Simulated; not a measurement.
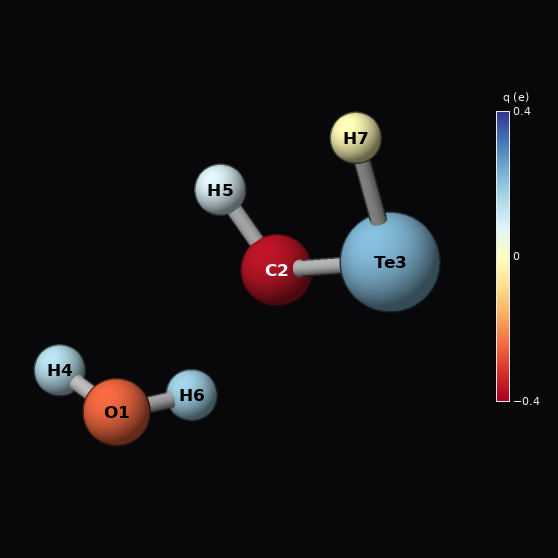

Atoms are coloured by their Mulliken charges. The computed structure is the end point of a PBE-D4/def2-SVP optimisation. No frequency run is at hand to confirm it as a minimum. Level of theory: RKS PBE-D4/def2-SVP, core potentials on Te.

Which atom carries the highest charge (most positive or least negative)?

Answer. Te3 (0.22 e).

And the lowest?

Answer. C2 (−0.36 e).

List the Mulliken charges.

```csv
atom,value (e)
O1,−0.25
C2,−0.36
Te3,0.22
H4,0.14
H5,0.09
H6,0.18
H7,−0.02
```

Mulliken values depend strongly on the basis set and can even reverse the polarity of a bond.

The run behind this (7 atoms in its input) took 12 s of wall time on 2 threads of Intel Xeon 6975P-C. The host was shared, and the program was a development build.
